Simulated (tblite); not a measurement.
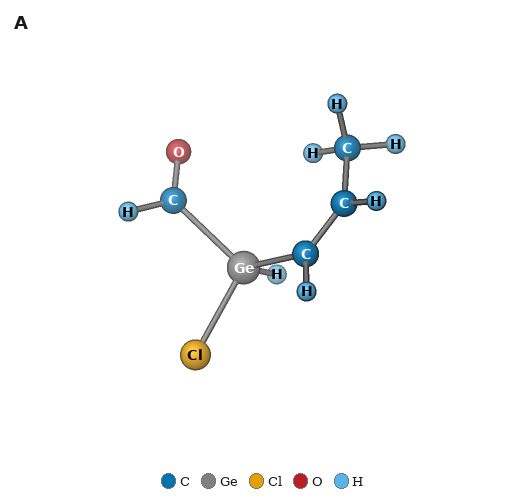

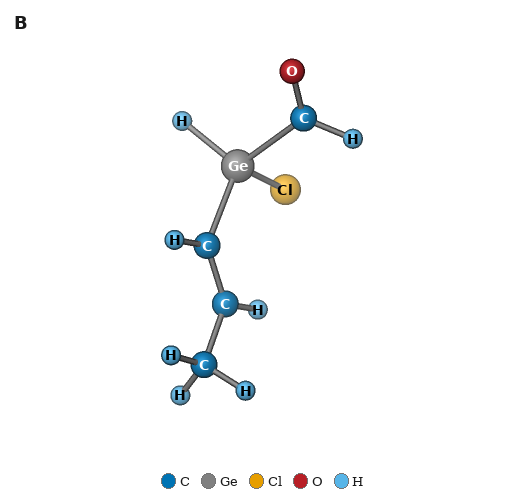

Distant atoms are faded towards the background colour. The geometry was computed by an optimisation with GFN2-xTB. A GFN2-xTB frequency run at this geometry shows a minimum.

Are A and B the same structure? If not, how do they differ?

No. They are diastereomers: A is C/C=[CH]\[Ge@@H]([Cl])[CH]=O, B is C/C=[CH]/[Ge@H]([Cl])[CH]=O

Cost: two timed runs behind this (GFN2-xTB harmonic vibrations; inputs of 14 atoms) needed 0.42 s of wall time each, on one thread of Arm Neoverse V2. The hosts were shared with other jobs, which can slow a run.
